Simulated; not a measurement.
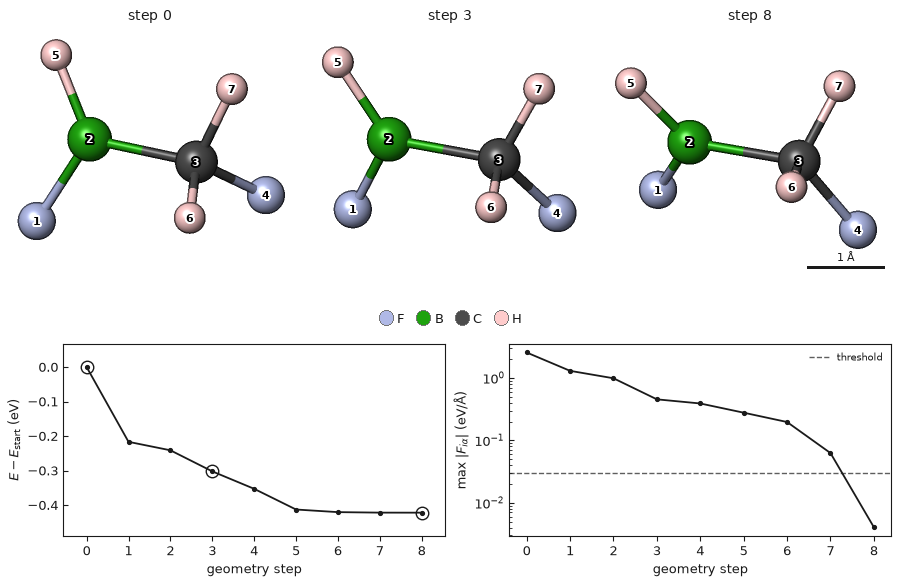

Frames of a relaxation of CH3BF2 (coarse preliminary run), marked on the history of the run. A ball-and-stick model, seen at a tilt.

The start comes from a force field.

The calculation used RKS PBE-D4/def2-SVP.

Input
```yaml
crystal:
  periodic: [false, false, false]
  atoms:
    - {symbol: F, position_ang: [-1.950900, 0.192500, -0.124400]}
    - {symbol: B, position_ang: [-0.611000, 0.536700, -0.376900]}
    - {symbol: C, position_ang: [0.491900, -0.346800, 0.277900]}
    - {symbol: F, position_ang: [0.471900, -1.645400, -0.139400]}
    - {symbol: H, position_ang: [-0.312700, 1.447000, -1.082100]}
    - {symbol: H, position_ang: [0.422300, -0.293200, 1.394400]}
    - {symbol: H, position_ang: [1.549700, 0.041200, 0.004700]}
basis:
  gaussian: {orbitals: def2-SVP}
hamiltonian: {xc: pbe, dispersion: d4}
relax: {f_tol: 0.03, max_steps: 200}
```

Run as
```bash
dft run in.yaml --threads 2 --pin off --events-out ev --progress --plain --max-ram 4352MiB
```

Describe the path.

Answer. The energy falls by 0.422 eV in 8 geometry steps. The largest force component goes from 2.5 to 0.0041 eV/Å. H5 moves most after the best rigid fit: 0.73 Å. Largest moves by element: H 0.73 Å, F 0.71 Å, C 0.04 Å, B 0.04 Å. Near-neighbour distances that change, for instance: F1–B2 1.406 → 1.328 Å, C3–H7 1.159 → 1.120 Å, B2–H5 1.190 → 1.221 Å, C3–F4 1.364 → 1.385 Å. Bond angles that change, for instance: F4–C3–H7 105.1° → 110.0°, F1–B2–H5 122.2° → 117.9°, F1–B2–C3 117.4° → 121.2°. Among other motions, groups turn about B2–C3 by about 60°. The run took 8.5 s on 2 threads of Arm Neoverse V1 (shared host). From step 0 to 3: F1 moves most (0.34 Å), energy −0.302 eV. From step 3 to 8: H5 moves most (0.44 Å), energy −0.120 eV.

```csv
step,"E − E(0), eV","largest force component, eV/Å"
0,0.0000,2.5489
1,-0.2166,1.2963
2,-0.2411,0.9855
3,-0.3022,0.4533
4,-0.3527,0.3891
5,-0.4127,0.2772
6,-0.4202,0.1965
7,-0.4217,0.0626
8,-0.4218,0.0041
```
